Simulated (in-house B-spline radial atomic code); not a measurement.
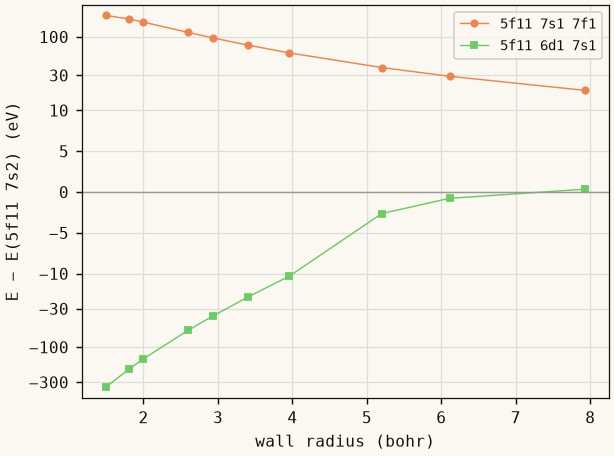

A free Es atom in the configuration [Rn] 5f11 7s2 (high spin). It is put inside a hard spherical wall of varying radius. Theory: non-relativistic r2SCAN, spin-polarised, spherical fractional occupations, point nucleus, hard spherical wall, basis-set limit (computed with an in-house B-spline radial code). The plot shows the energy of other fillings against the starting one at the same radius, on a scale that is linear within ±10 eV and logarithmic beyond.

Does confinement change the order of these fillings?

Against 5f11 7s2: 5f11 7s1 7f1 lies 18.7 eV above it at 7.93 bohr and never crosses it, ending at 195.7 eV at 1.49 bohr; 5f11 6d1 7s1 lies 0.339 eV above it at 7.93 bohr and crosses it between 7.93 and 6.11 bohr, ending at −353.9 eV at 1.49 bohr. At the tightest wall the lowest of the fillings run is 5f11 6d1 7s1; others weren't tried.

Time and hardware: 30 timed runs behind this needed 0.14 to 0.2 s of wall time each (median 0.17 s), on one thread (processor not recorded).
